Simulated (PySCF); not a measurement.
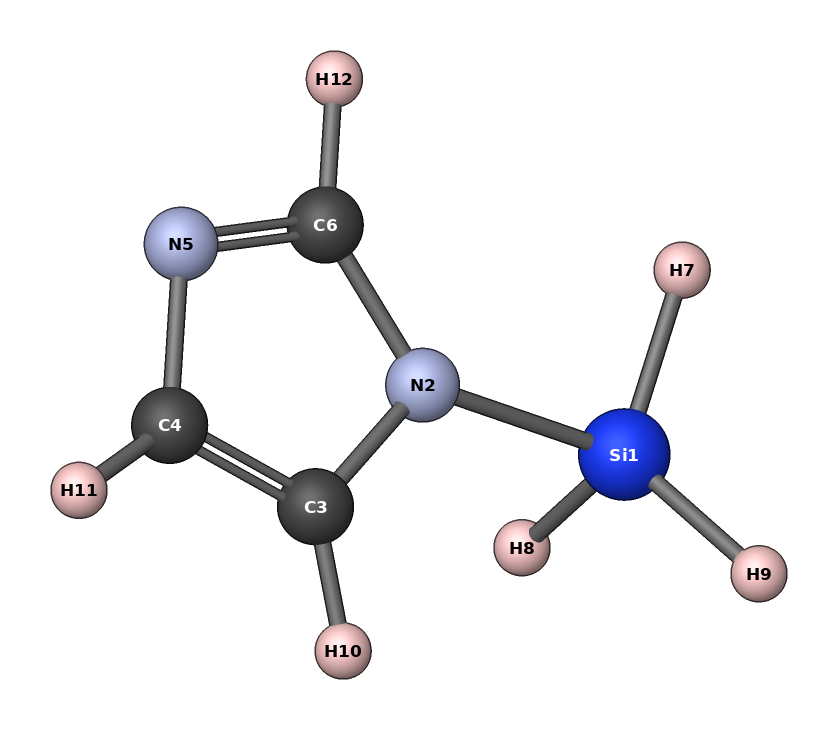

The questions are on isotropic NMR shieldings of the C atoms. Geometry: a frame of a GFN2-xTB molecular-dynamics simulation, not a minimum. Level of theory: GIAO PBE0/pcSseg-1 NMR shielding, non-relativistic, gas phase (PySCF 2.14.0).

Give the isotropic NMR shieldings of the C atoms atom by atom.

```json
{"atom": "C3", "σ (ppm)": "55.5"}
{"atom": "C4", "σ (ppm)": "44.9"}
{"atom": "C6", "σ (ppm)": "39.7"}
```

Time and hardware: the PBE0/pcSseg-1 NMR shielding run behind this (12 atoms in its input) took 39 s on one thread (processor not recorded).
